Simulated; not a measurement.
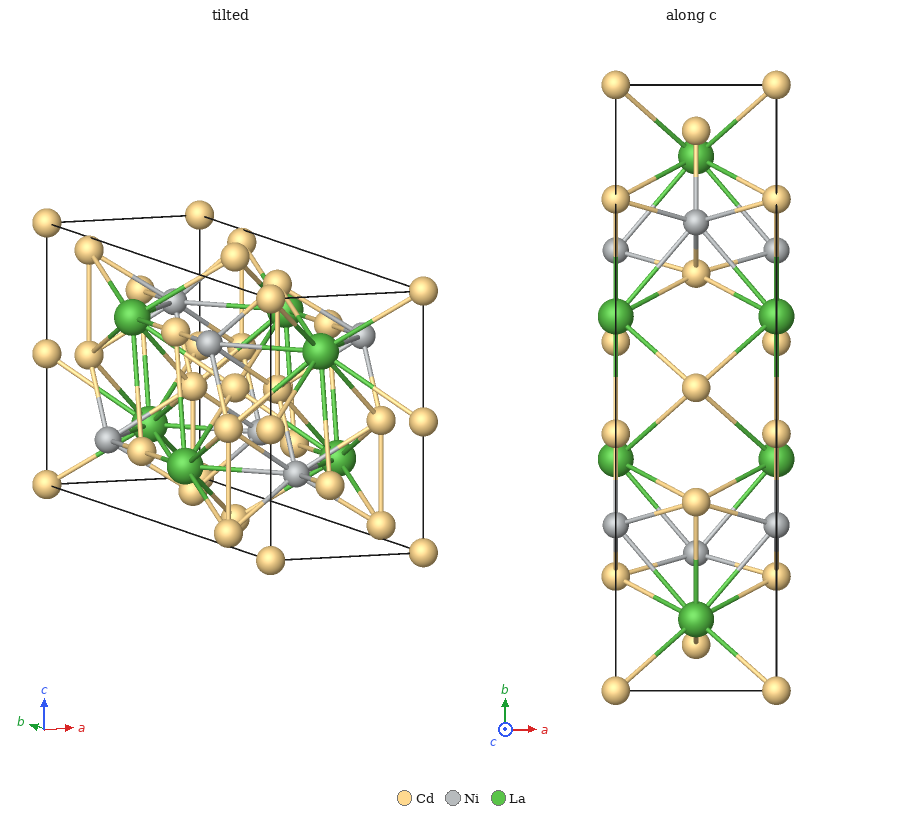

A ball-and-stick rendering, viewed slightly off an axis and along the c axis. One conventional unit cell is framed, with atoms on its boundary repeated. Cell: a = 4.39 Å, b = 16.53 Å, c = 7.07 Å, α = 90.00°, β = 90.00°, γ = 90.00°.

Note that this is a generated cell, made by putting these elements into a known structure type (the compound may or may not exist in this form), and that it hasn't been relaxed. The program was used for an electronic-structure calculation on it.

Question: Explain the picture.

Answer: The solid is LaCd4Ni. Space group Cmcm (No. 63), lattice base-centred orthorhombic. Atoms per cell: 24 (4 La, 16 Cd, 4 Ni).

Calculation details: DFT, PAW plane waves, r2SCAN, spin-orbit; an energy cutoff of 500 eV, k-points about 0.30 Å⁻¹ apart, Fermi-Dirac smearing of 0.011 eV, no moments seeded, so the run stays non-magnetic, spinor wavefunctions.

Question: Predict the gap.

Answer: A metal: bands cross the Fermi level.

Question: What charge does Bader's analysis assign to each element?

Answer: La +1.40 e; Cd -0.38 to -0.18 e; Ni -0.46 e.

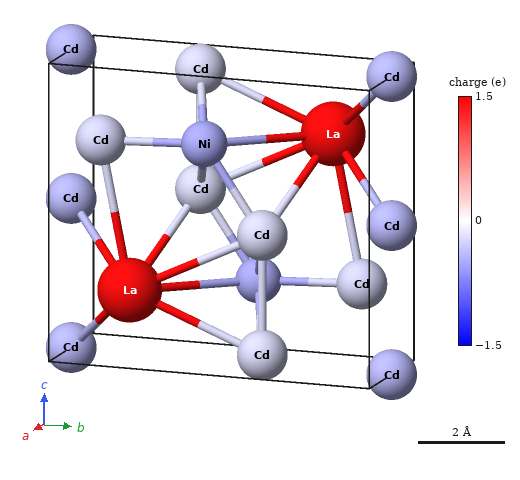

The atoms coloured by those charges. The run's cell of 12 atoms is drawn, so axes and origin can differ from the first picture.

Question: Is this the optimised geometry for these settings?

Answer: No. The largest force is 0.75 eV/Å, on La. The pressure is 3.7 GPa, so the cell would expand.

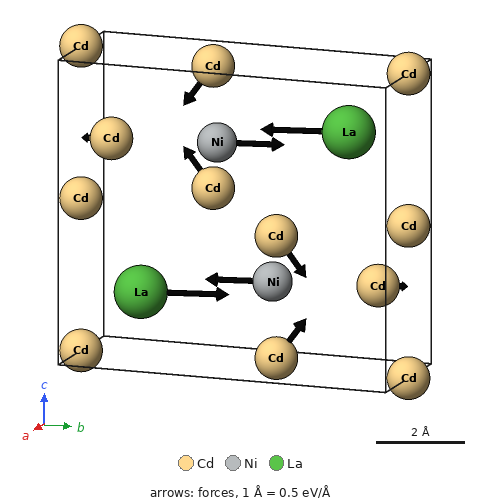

The forces as arrows. The run's cell of 12 atoms is drawn, so axes and origin can differ from the first picture.

Run time: the run behind this (12 atoms in its input) needed 15 min on 4 threads (processor not recorded). The program was a development build.
